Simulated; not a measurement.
# DyPd2F: a trial structure relaxed, part 2 of 3

The task: take a trial cell of DyPd2F to zero force and stress.

DFT PBE, scalar-relativistic, plane waves, PAW; 4f electrons in the core of a trivalent norm-conserving potential.

**4. A loose first relaxation**

Contents of input.yaml:

```yaml
crystal:
  lattice:
    - [4.31756988, 0.0, 0.0]
    - [0.0, 4.31756988, 0.0]
    - [0.0, 0.0, 4.38888015]
  atoms:
    - { symbol: Dy, position: [0.5, 0.5, 0.5] }
    - { symbol: Pd, position: [0.0, 0.0, 0.22762898] }
    - { symbol: Pd, position: [0.0, 0.0, 0.77237102] }
    - { symbol: F, position: [0.5, 0.5, 0.0] }
basis:
  ecutwfc: 630
kpoints:
  mp_grid: { grid: [4, 4, 4] }
hamiltonian:
  xc: pbe
  pseudopotentials:
    kind: paw
    paw: { Dy: "pseudopotentials/pbe/nc/lanthanide_3plus/Dy.nc.paw" }
scf:
  occupations: { method: gaussian, width: 0.1 }
  lower_state_search: "off"
output:
  forces: true
  stress: true
  eigenvalues: true
relax:
  adjacent_minimum: "off"
  f_tol: 0.04
  max_steps: 70
  cell: { stress_tol: 0.4 }
```

Started as:

```console
$ dft run input.yaml --threads 1 --pin off --max-ram 2560MiB --backend cpu --events-out ev --progress --plain --runs-dir out
```

Output:

```text
Warning: RAYON_NUM_THREADS=1 ignored (pool sized by the plan → 1); use --threads N
Dy: read from a norm-conserving record beside PAW files; such a site has no one-centre terms, and under a hybrid no exact exchange with its core (scaled_semilocal), whatever hamiltonian.pseudopotentials.frozen_core_exchange says
Engine: dft, x86_64-unknown-linux-gnu
Pseudopotentials: kind: paw
Pseudopotential: Dy, nc, valence charge 11, recommended cutoff 625.861884 eV (normal), <dir>
Pseudopotential: Pd, paw, valence charge 18, recommended cutoff 420 eV (normal), Pd.paw
Pseudopotential: F, paw, valence charge 7, recommended cutoff 420 eV (normal), F.paw
Functional definition: PBE
  parameter kappa = 0.804
  parameter beta = 0.06672455060314922
  exchange = pbe_x(kappa = kappa, mu = beta*pi^2/3)
  correlation = pbe_c(beta = beta)
Crystal: 4 atoms, lattice volume = 81.815 Å³
Basis set: ecut = 630 eV, 2953 PW (Γ), exchange–correlation on 72×72×72 points (8 copies of the dense FFT grid, shifted against one another)
Bands: 33, of which v1, the nominal top of the filled ones, is band 27 counted from 1 (26 counted from 0)
Symmetry: 16 space group operations
Space group: P4/mmm (ITA 123), of the structure as read, at distance tolerance 4.3e-5 Å
k-points: 18 of 64
Non-local potential: Dy, projectors of the file, l = 0: 2, l = 1: 2, l = 2: 2, l = 3: 1
Non-local potential: Pd, projectors of the file, l = 0: 2, l = 1: 2, l = 2: 2, l = 3: 1
Non-local potential: F, projectors of the file, l = 0: 2, l = 1: 2, l = 2: 1
PAW form: soft (Blöchl's): semilocal exchange-correlation on the pseudo side does not see the compensation charge
PAW one-centre angular grid: Pd, 590 points (default); XC on 64 Gauss nodes
PAW one-centre angular grid: F, 110 points (default); XC on 64 Gauss nodes
Initial density: superposition of atomic densities (chi_scale 0.1, normalization cell, long waves kept (reshape's long-wave potential 0.02 eV rms))
Initial wavefunctions: pseudopotential atomic-orbital guess
Functional: x = pbe(κ = 0.804, μ = 0.2195149727645171), c = pbe(β = 0.06672455060314922)
SCF iter   1: F=—  HF=-15944.198520 eV  |F-HF|=—  |Δ(HF+E_count)|=         —  Δρ=2.62e-1  dr2=6.61e1  ethr=3.10e-3  ⟨swp⟩=6.3  Hψ=2615  notcnv=0
preconditioner: auto → LDOS  [insulator: Δε(μ)=0.119 eV  Ē_g=5.924 eV  σ=0.100 eV  W_gap=0.56  n_scr=26 (ndim 8)  ℏωp=22.5 eV  f_vac=0.011  D(μ)=2.67/eV (n_scr^D=18)  ε∞_Penn≈15.4  β→1.0]
SCF iter   2: F=—  HF=-15941.776615 eV  |F-HF|=—  |Δ(HF+E_count)|=    2.42e0  Δρ=2.30e-1  dr2=3.42e1  ethr=3.10e-3  ⟨swp⟩=4.9  Hψ=2111  notcnv=0  defer=15
preconditioner: auto → Resta (q_TF=auto, 2.546 Å⁻¹)  ε∞=5.3  [insulator: Δε(μ)=0.227 eV  Ē_g=11.496 eV  σ=0.100 eV  W_gap=0.57  n_scr=26 (ndim 8)  ℏωp=23.9 eV  f_vac=0.047  D(μ)=0.90/eV (n_scr^D=0)  ε∞_Penn≈5.3  vacuum switching on, ρ_ref=9.6e-3 e/Å³  β→0.5]
SCF iter   3: F=—  HF=-15935.002162 eV  |F-HF|=—  |Δ(HF+E_count)|=    6.77e0  Δρ=6.49e-2  dr2=2.06e0  ethr=3.10e-3  ⟨swp⟩=3.9  Hψ=1679  notcnv=0  defer=23
SCF iter   4: F=—  HF=-15934.722849 eV  |F-HF|=—  |Δ(HF+E_count)|=   2.79e-1  Δρ=2.21e-2  dr2=4.11e-1  ethr=3.10e-3  ⟨swp⟩=3.0  Hψ=1187  notcnv=0  defer=22
SCF iter   5: F=—  HF=-15934.720411 eV  |F-HF|=—  |Δ(HF+E_count)|=   2.44e-3  Δρ=7.16e-3  dr2=5.34e-2  ethr=7.62e-4  ⟨swp⟩=2.9  Hψ=1151  notcnv=0  defer=21
SCF iter   6: F=—  HF=-15934.716774 eV  |F-HF|=—  |Δ(HF+E_count)|=   3.64e-3  Δρ=1.70e-3  dr2=3.33e-3  ethr=9.89e-5  ⟨swp⟩=2.5  Hψ=1051  notcnv=0  defer=21
SCF iter   7: F=—  HF=-15934.716711 eV  |F-HF|=—  |Δ(HF+E_count)|=   6.37e-5  Δρ=5.97e-4  dr2=3.06e-4  ethr=6.17e-6  ⟨swp⟩=2.4  Hψ=1081  notcnv=0  defer=21
SCF iter   8: F=—  HF=-15934.716754 eV  |F-HF|=—  |Δ(HF+E_count)|=   4.36e-5  Δρ=1.51e-4  dr2=1.82e-5  ethr=5.67e-7  ⟨swp⟩=2.5  Hψ=957  notcnv=0  defer=21
SCF iter   9: F=—  HF=-15934.716810 eV  |F-HF|=—  |Δ(HF+E_count)|=   5.55e-5  Δρ=6.59e-5  dr2=4.23e-6  ethr=3.36e-8  ⟨swp⟩=3.2  Hψ=1126  notcnv=0  defer=21
SCF iter  10: F=—  HF=-15934.716809 eV  |F-HF|=—  |Δ(HF+E_count)|=   9.71e-7  Δρ=1.81e-5  dr2=1.66e-7  ethr=7.84e-9  ⟨swp⟩=2.6  Hψ=878  notcnv=0  defer=21
SCF iter  11: F=-15934.716809 eV  HF=-15934.716809 eV  |F-HF|=3.35e-9  |Δ(HF+E_count)|=   1.29e-8  Δρ=2.40e-6  dr2=5.82e-9  ethr=1.85e-10  ⟨swp⟩=14.4  Hψ=3281  notcnv=0
SCF 1 converged in 11 iterations: F = -15934.716809 eV  dr2 = 5.82e-9
relax step   1: F+E_penalty+E_count = -15934.71680889 eV  Δ(F+E_penalty+E_count) = +0.000e0 eV  max|allowed force component| = 1.113e1 eV/Å  Δτ_max = 0.0000 Å  P = +13.587 GPa  Ω = 81.815 Å³  (11 SCF iters, dr2 threshold 1.00e-7 eV, accepted)
Crystal: 4 atoms, lattice volume = 83.480 Å³
Basis set: ecut = 630 eV, 3043 PW (Γ), exchange–correlation on 72×72×72 points (8 copies of the dense FFT grid, shifted against one another)
Initial density: handed on by an earlier stage of this run
Initial wavefunctions: those handed on with the density
iter 1 solved again at ethr=3.85e-4 eV; its pass at ethr=3.10e-3 eV (dr2=2.08e-1 eV) is discarded
SCF iter   1: F=—  HF=-15936.218812 eV  |F-HF|=—  |Δ(HF+E_count)|=         —  Δρ=2.78e-2  dr2=2.06e-1  ethr=3.85e-4  ⟨swp⟩=2.1  Hψ=3672  notcnv=0
preconditioner: auto → LDOS  [metal: Δε(μ)=0.042 eV  Ē_g=9.755 eV  σ=0.100 eV  W_gap=0.23  n_scr=26 (ndim 8)  ℏωp=23.9 eV  f_vac=0.019  D(μ)=6.25/eV (n_scr^D=80)  β→1.0]
SCF iter   2: F=—  HF=-15936.181547 eV  |F-HF|=—  |Δ(HF+E_count)|=   3.73e-2  Δρ=1.09e-2  dr2=6.04e-2  ethr=3.82e-4  ⟨swp⟩=2.6  Hψ=1253  notcnv=0
SCF iter   3: F=—  HF=-15936.168319 eV  |F-HF|=—  |Δ(HF+E_count)|=   1.32e-2  Δρ=2.63e-3  dr2=7.75e-3  ethr=1.12e-4  ⟨swp⟩=3.1  Hψ=1193  notcnv=0  defer=2
SCF iter   4: F=—  HF=-15936.167403 eV  |F-HF|=—  |Δ(HF+E_count)|=   9.16e-4  Δρ=3.12e-4  dr2=3.22e-5  ethr=1.43e-5  ⟨swp⟩=2.2  Hψ=823  notcnv=0  defer=2
SCF iter   5: F=—  HF=-15936.167454 eV  |F-HF|=—  |Δ(HF+E_count)|=   5.04e-5  Δρ=1.01e-4  dr2=8.69e-6  ethr=5.96e-8  ⟨swp⟩=3.0  Hψ=1202  notcnv=0  defer=2
SCF iter   6: F=—  HF=-15936.167455 eV  |F-HF|=—  |Δ(HF+E_count)|=   1.04e-6  Δρ=4.90e-5  dr2=2.21e-6  ethr=1.61e-8  ⟨swp⟩=2.8  Hψ=1007  notcnv=0  defer=2
SCF iter   7: F=-15936.167455 eV  HF=-15936.167455 eV  |F-HF|=2.04e-7  |Δ(HF+E_count)|=   9.97e-8  Δρ=1.52e-5  dr2=2.65e-7  ethr=7.41e-10  ⟨swp⟩=8.9  Hψ=3304  notcnv=0
SCF 2 converged in 7 iterations: F = -15936.167455 eV  dr2 = 2.65e-7
relax step   2: F+E_penalty+E_count = -15936.16745473 eV  Δ(F+E_penalty+E_count) = -1.451e0 eV  max|allowed force component| = 4.318e0 eV/Å  Δτ_max = 0.1451 Å  P = +2.565 GPa  Ω = 83.480 Å³  energy of the carried Pulay correction = -5.316e-4 eV  (7 SCF iters, dr2 threshold 4.00e-7 eV, accepted)
Crystal: 4 atoms, lattice volume = 76.655 Å³
Basis set: ecut = 630 eV, 2759 PW (Γ), exchange–correlation on 72×72×72 points (8 copies of the dense FFT grid, shifted against one another)
iter 1 solved again at ethr=1.36e-3 eV; its pass at ethr=3.10e-3 eV (dr2=7.32e-1 eV) is discarded
SCF iter   1: F=—  HF=-15936.896433 eV  |F-HF|=—  |Δ(HF+E_count)|=         —  Δρ=2.23e-2  dr2=7.30e-1  ethr=1.36e-3  ⟨swp⟩=1.2  Hψ=3343  notcnv=0
preconditioner: auto → Kerker (q_TF=auto, 2.574 Å⁻¹)  [metal: Δε(μ)=0.094 eV  Ē_g=10.471 eV  σ=0.100 eV  W_gap=0.43  n_scr=26 (ndim 8)  ℏωp=25.4 eV  f_vac=0.007  D(μ)=4.56/eV (n_scr^D=40)]
SCF iter   2: F=—  HF=-15936.784671 eV  |F-HF|=—  |Δ(HF+E_count)|=   1.12e-1  Δρ=9.49e-3  dr2=2.15e-1  ethr=1.35e-3  ⟨swp⟩=2.2  Hψ=922  notcnv=0
SCF iter   3: F=—  HF=-15936.733695 eV  |F-HF|=—  |Δ(HF+E_count)|=   5.10e-2  Δρ=2.78e-3  dr2=2.21e-2  ethr=3.98e-4  ⟨swp⟩=2.8  Hψ=1031  notcnv=0  defer=16
SCF iter   4: F=—  HF=-15936.728380 eV  |F-HF|=—  |Δ(HF+E_count)|=   5.31e-3  Δρ=1.30e-3  dr2=2.28e-3  ethr=4.09e-5  ⟨swp⟩=2.4  Hψ=887  notcnv=0  defer=16
SCF iter   5: F=—  HF=-15936.728100 eV  |F-HF|=—  |Δ(HF+E_count)|=   2.80e-4  Δρ=5.27e-4  dr2=3.05e-4  ethr=4.22e-6  ⟨swp⟩=2.7  Hψ=915  notcnv=0  defer=16
SCF iter   6: F=—  HF=-15936.728136 eV  |F-HF|=—  |Δ(HF+E_count)|=   3.59e-5  Δρ=2.03e-4  dr2=6.27e-5  ethr=5.65e-7  ⟨swp⟩=2.7  Hψ=1005  notcnv=0  defer=16
SCF iter   7: F=—  HF=-15936.728146 eV  |F-HF|=—  |Δ(HF+E_count)|=   1.02e-5  Δρ=8.06e-5  dr2=6.21e-6  ethr=1.16e-7  ⟨swp⟩=2.4  Hψ=883  notcnv=0  defer=16
SCF iter   8: F=—  HF=-15936.728146 eV  |F-HF|=—  |Δ(HF+E_count)|=   9.97e-8  Δρ=3.63e-5  dr2=1.55e-6  ethr=1.15e-8  ⟨swp⟩=2.9  Hψ=1051  notcnv=0  defer=16
SCF iter   9: F=-15936.728146 eV  HF=-15936.728146 eV  |F-HF|=1.06e-8  |Δ(HF+E_count)|=   1.29e-9  Δρ=7.98e-6  dr2=5.24e-8  ethr=7.41e-10  ⟨swp⟩=12.6  Hψ=2930  notcnv=0
SCF 3 converged in 9 iterations: F = -15936.728146 eV  dr2 = 5.24e-8
relax step   3: F+E_penalty+E_count = -15936.72814604 eV  Δ(F+E_penalty+E_count) = -5.607e-1 eV  max|allowed force component| = 1.356e0 eV/Å  Δτ_max = 0.0352 Å  P = +3.725 GPa  Ω = 76.655 Å³  energy of the carried Pulay correction = +1.718e-3 eV  (9 SCF iters, dr2 threshold 4.00e-7 eV, accepted)
[... from here on, the SCF cycles and remarks between the steps are left out ...]
relax step   4: F+E_penalty+E_count = -15936.93038757 eV  Δ(F+E_penalty+E_count) = -2.022e-1 eV  max|allowed force component| = 8.584e-2 eV/Å  Δτ_max = 0.0210 Å  P = +3.296 GPa  Ω = 73.400 Å³  energy of the carried Pulay correction = +2.861e-3 eV  (8 SCF iters, dr2 threshold 4.00e-7 eV, accepted)
relax step   5: F+E_penalty+E_count = -15936.98607463 eV  Δ(F+E_penalty+E_count) = -5.569e-2 eV  max|allowed force component| = 1.733e-2 eV/Å  Δτ_max = 0.0032 Å  P = +0.171 GPa  Ω = 74.536 Å³  energy of the carried Pulay correction = +2.457e-3 eV  (8 SCF iters, dr2 threshold 4.00e-7 eV, accepted)
relax step   6: F+E_penalty+E_count = -15937.01123529 eV  Δ(F+E_penalty+E_count) = -2.516e-2 eV  max|allowed force component| = 1.366e-1 eV/Å  Δτ_max = 0.0033 Å  P = +0.435 GPa  Ω = 72.692 Å³  energy of the carried Pulay correction = +3.116e-3 eV  (8 SCF iters, dr2 threshold 4.00e-7 eV, accepted)
relax step   7: F+E_penalty+E_count = -15937.01220002 eV  Δ(F+E_penalty+E_count) = -9.647e-4 eV  max|allowed force component| = 5.066e-2 eV/Å  Δτ_max = 0.0016 Å  P = +0.038 GPa  Ω = 72.798 Å³  energy of the carried Pulay correction = +3.078e-3 eV  (6 SCF iters, dr2 threshold 4.00e-7 eV, accepted)
relax step   8: F+E_penalty+E_count = -15937.01227074 eV  Δ(F+E_penalty+E_count) = -7.072e-5 eV  max|allowed force component| = 2.928e-3 eV/Å  Δτ_max = 0.0014 Å  P = -0.015 GPa  Ω = 72.858 Å³  energy of the carried Pulay correction = +3.056e-3 eV  (6 SCF iters, dr2 threshold 1.60e-7 eV, accepted)
relax step   9: F+E_penalty+E_count = -15937.02024259 eV  Δ(F+E_penalty+E_count) = -7.972e-3 eV  max|allowed force component| = 2.751e-3 eV/Å  Δτ_max = 0.0000 Å  P = +0.116 GPa  Ω = 72.858 Å³  stress off target by 4.13e-1 GPa  SCF on the basis re-selected at this cell (its energy is not comparable with the rows above)  (6 SCF iters)
relax step  10: F+E_penalty+E_count = -15937.02047104 eV  Δ(F+E_penalty+E_count) = -2.285e-4 eV  max|allowed force component| = 6.161e-4 eV/Å  Δτ_max = 0.0003 Å  P = +0.004 GPa  Ω = 72.843 Å³  energy of the carried Pulay correction = +1.778e-6 eV  (6 SCF iters, dr2 threshold 4.00e-7 eV, accepted)
iter 1 solved again at ethr=5.29e-8 eV; its pass at ethr=3.10e-3 eV (dr2=2.86e-5 eV) is discarded
SCF iter   1: F=—  HF=-15937.020487 eV  |F-HF|=—  |Δ(HF+E_count)|=         —  Δρ=7.01e-6  dr2=1.28e-8  ethr=5.29e-8  ⟨swp⟩=5.8  Hψ=4787  notcnv=0
preconditioner: auto → Kerker (q_TF=auto, 2.596 Å⁻¹)  [metal: Δε(μ)=0.063 eV  Ē_g=10.618 eV  σ=0.100 eV  W_gap=0.34  n_scr=20 (ndim 8)  ℏωp=26.1 eV  f_vac=0.004  D(μ)=1.18/eV (n_scr^D=6)]
SCF iter   2: F=—  HF=-15937.020473 eV  |F-HF|=—  |Δ(HF+E_count)|=   1.36e-5  Δρ=3.68e-6  dr2=6.63e-9  ethr=2.37e-11  ⟨swp⟩=4.7  Hψ=1751  notcnv=0
iter 3 did not close the SCF: its close was put off for the readings that it lacked (scf_convergence_deferred on its scf_iter line)
SCF iter   3: F=-15937.020473 eV  HF=-15937.020473 eV  |F-HF|=7.31e-10  |Δ(HF+E_count)|=   3.47e-9  Δρ=1.34e-6  dr2=2.34e-9  ethr=1.23e-11  ⟨swp⟩=2.3  Hψ=929  notcnv=0
iter 4 did not close the SCF: its close was put off for the readings that it lacked (scf_convergence_deferred on its scf_iter line)
SCF iter   4: F=-15937.020473 eV  HF=-15937.020473 eV  |F-HF|=3.64e-12  |Δ(HF+E_count)|=  2.44e-10  Δρ=7.23e-7  dr2=5.31e-10  ethr=4.34e-12  ⟨swp⟩=2.0  Hψ=798  notcnv=0
iter 5 did not close the SCF: its close was put off for the readings that it lacked (scf_convergence_deferred on its scf_iter line)
SCF iter   5: F=-15937.020473 eV  HF=-15937.020473 eV  |F-HF|=1.46e-11  |Δ(HF+E_count)|=  1.53e-10  Δρ=3.85e-7  dr2=7.36e-11  ethr=1.00e-12  ⟨swp⟩=2.2  Hψ=890  notcnv=0
SCF iter   6: F=-15937.020473 eV  HF=-15937.020473 eV  |F-HF|=9.09e-12  |Δ(HF+E_count)|=  4.55e-11  Δρ=9.29e-8  dr2=3.05e-12  ethr=1.00e-12  ⟨swp⟩=4.7  Hψ=2296  notcnv=0
SCF 11 converged in 6 iterations: F = -15937.020473 eV  dr2 = 3.05e-12
relax step  11: F+E_penalty+E_count = -15937.02047295 eV  Δ(F+E_penalty+E_count) = -1.911e-6 eV  max|allowed force component| = 6.098e-4 eV/Å  Δτ_max = 0.0000 Å  P = +0.005 GPa  Ω = 72.843 Å³  stress off target by 2.62e-2 GPa  SCF on the basis re-selected at this cell (its energy is not comparable with the rows above)  (6 SCF iters)
basis re-selected at this cell: Δ(F+E_penalty+E_count) = -1.911e-6 eV, ΔP = +0.000 GPa vs the last step (what re-selecting the basis moved, of the pressure what is left beyond the Pulay correction that the steps carried, after the strain that the cell walked since its last selection, with what the two solves' SCF thresholds leave and, on support functions, any second-order correction that the steps lacked; it is no measure of the basis error at this ecutwfc). This SCF's stress stands 2.62e-2 GPa from its target on what of the cell is left free (relax.cell.stress_tol is 4.00e-1 GPa) and its largest allowed force component is 6.10e-4 eV/Å (relax.f_tol is 4.00e-2 eV/Å): within both
SCF converged after 6 iterations
Free energy (F): -15937.020473 eV
Harris-Foulkes:  -15937.020473 eV  (|F-HF|=9.09e-12)
Internal energy: -15937.014572 eV  (E = F + TS)
E sigma→0 (E₀):  -15937.017523 eV
Entropy (-TS):   -0.005901 eV (-1.475 meV/atom)
Fermi energy:    12.448475 eV
--- Per-component energies (eV) ---
  E_band       = -603.827596
  E_kinetic    = 1527.549292
  E_local      = -5896.683603  (includes V_loc(G=0)·N_el)
  E_nonlocal   = 533.280812
  E_hartree    = 2344.463813
  E_xc         = -714.909911
  E_vxc        = -726.101073  (∫ρ·V_xc dr)
  E_paw        = -7704.014856  (= ΣΔE_a)
  E_vpaw       = -730.801067  (= ΣTr[D̂ρ^β])
  E_aug_tail   = 0.000458  (compensation charges beyond the density's cutoff)
  E_ewald      = -6026.700577
  E_smearing   = -0.005901  (= −TS)
  E_closure    = 0.000000  (closes the sum)
  Σ components = -15937.020473   (vs F -15937.020473, Δ=0.00e0)
--- Forces (eV/Å), atoms counted from 1 ---
  atom   1  Dy     0.00000000     0.00000000     0.00000000
  atom   2  Pd    -0.00000000     0.00000000    -0.00060983
  atom   3  Pd     0.00000000     0.00000000     0.00060983
  atom   4  F     -0.00000000     0.00000000     0.00000000
  max |Σ_I F_I| component: 1.08e-19 eV/Å
--- Stress (GPa, compression-positive) ---
       -0.006324       0.000000       0.000000
        0.000000      -0.006324      -0.000000
        0.000000      -0.000000       0.026244
  P = ⅓ Tr σ = 0.0045 GPa (0.045 kbar)
--- Band table (eV; the first three rows and the last of 18) ---
  k-point 0: bands = ["-71.0686", "-71.0079", "-37.1962", "-36.7896", "-36.7896", "-36.7318", "-36.7318", "-36.6367", "-34.6585", "-10.5123", "-10.4887", "-10.3394", "-10.3394", "7.4920", "7.5658", "8.0114", "8.0114", "8.7912", "9.0962", "9.6625", "9.6625", "10.1311", "10.6113", "11.0732", "11.6202", "12.1052", "12.1052", "13.9887", "15.1591", "16.0589", "16.0589", "17.9700", "18.2776"]
  k-point 1: bands = ["-71.0598", "-71.0168", "-37.1163", "-36.7812", "-36.7812", "-36.7403", "-36.7403", "-36.7202", "-34.6581", "-11.0554", "-10.3390", "-10.3390", "-9.8822", "6.9594", "8.0034", "8.0034", "8.1199", "9.2235", "9.2437", "9.9083", "9.9083", "10.2175", "10.4248", "10.9649", "11.2032", "11.6249", "11.6249", "12.7675", "15.2015", "16.1971", "16.1971", "17.9957", "18.0701"]
  k-point 2: bands = ["-71.0406", "-71.0361", "-36.9343", "-36.9059", "-36.7617", "-36.7617", "-36.7598", "-36.7598", "-34.6578", "-11.2702", "-10.3385", "-10.3385", "-9.6025", "6.5441", "7.9905", "7.9905", "8.9690", "9.4033", "10.0872", "10.1877", "10.3389", "10.3944", "10.5175", "10.5175", "10.8018", "10.8018", "10.8217", "11.2633", "15.2421", "16.3487", "16.3487", "18.0211", "18.6129"]
  k-point 17: bands = ["-71.0404", "-71.0359", "-36.9337", "-36.9033", "-36.7655", "-36.7655", "-36.7638", "-36.7638", "-34.6461", "-11.2246", "-10.5069", "-10.5069", "-9.5820", "6.8421", "7.4288", "7.4288", "10.0586", "10.1939", "10.1939", "10.2808", "10.5383", "10.5895", "10.7384", "10.7384", "11.1765", "11.2135", "11.4283", "14.3373", "14.3373", "14.5156", "16.3195", "16.3195", "18.3633"]
--- Relaxed structure (9 steps of the walk, 9 accepted, 2 SCFs on fresh bases) ---
  F+E_penalty+E_count = -15937.02047295 eV   max|allowed force component| = 6.098e-4 eV/Å   (the final SCF, on the basis selected at the relaxed cell)
  cell:  # Å, volume = 72.8431 Å³
    - [3.8063247412850925, 3.2562516320865536e-33, 1.4497501843755969e-32]
    - [1.723897922869352e-33, 3.8063247412850925, -7.925141839857716e-33]
    - [1.6586671571620816e-32, -8.056035842756531e-33, 5.027787017864183]
  atoms:
    - { symbol: Dy, position: [0.5, 0.5, 0.5] }
    - { symbol: Pd, position: [-1.3557152937045478e-33, 5.265693844516005e-34, 0.24876210518603953] }
    - { symbol: Pd, position: [4.787387231463176e-34, -1.41138716547252e-34, 0.7512378948139607] }
    - { symbol: F, position: [0.5, 0.5, -1.9762711861439258e-19] }
```

Wall time 82 s (1 thread of Intel Xeon at 2.70GHz, shared host); peak memory 0.41 GiB.

Relaxation path:

| step | energy from step 1 (eV/cell) | largest force component (eV/Å) | pressure (GPa) | volume (Å³) |
| --- | --- | --- | --- | --- |
| 1 | 0.0000 | 11.1336 | 13.59 | 81.81 |
| 2 | -1.4506 | 4.3185 | 2.56 | 83.48 |
| 3 | -2.0113 | 1.3562 | 3.72 | 76.66 |
| 4 | -2.2136 | 0.0858 | 3.30 | 73.40 |
| 5 | -2.2693 | 0.0173 | 0.17 | 74.54 |
| 6 | -2.2944 | 0.1366 | 0.43 | 72.69 |
| 7 | -2.2954 | 0.0507 | 0.04 | 72.80 |
| 8 | -2.2955 | 0.0029 | -0.01 | 72.86 |
| 9 | -2.3034 | 0.0028 | 0.12 | 72.86 |
| 10 | -2.3037 | 0.0006 | 0.00 | 72.84 |
| 11 | -2.3037 | 0.0006 | 0.00 | 72.84 |

Step 1 is the start. Steps 9, 11 each repeat the geometry before them on a plane-wave basis chosen anew, so the energy can jump there without any move.

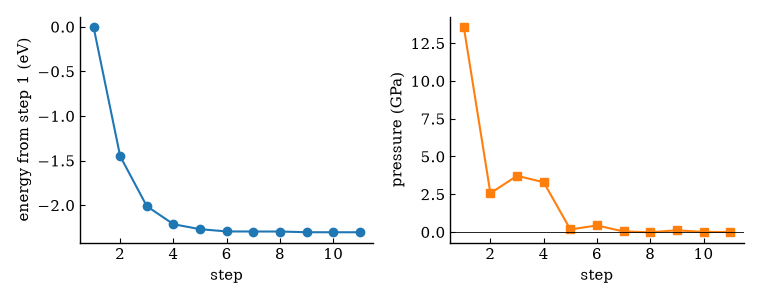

Energy and pressure along the relaxation.

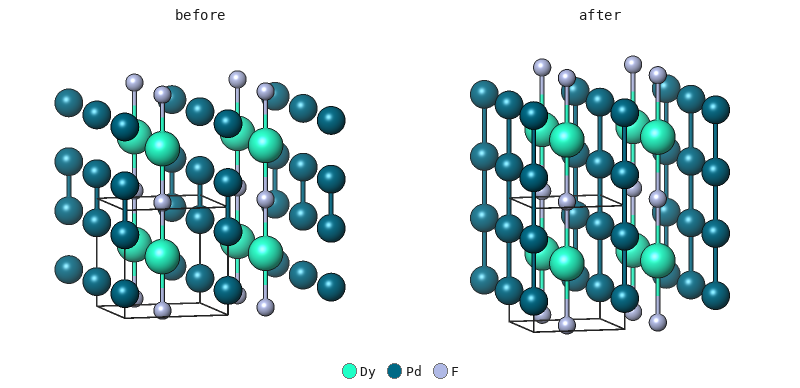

The structure before (left) and after (right) the relaxation, drawn at the same scale.

|  | before | after | change |
| --- | --- | --- | --- |
| a (Å) | 4.318 | 3.806 | -11.8 % |
| b (Å) | 4.318 | 3.806 | -11.8 % |
| c (Å) | 4.389 | 5.028 | +14.6 % |
| volume (Å³/atom) | 20.45 | 18.21 | -11.0 % |
| shortest distance (Å) | 1.998 | 2.501 | +25.2 % |
| space group (0.01 Å) | P4/mmm | P4/mmm | same |

Forces and stress were held to the start's 16 operations: a distortion of lower symmetry was not tested.

(Continued in part 3 of 3.)
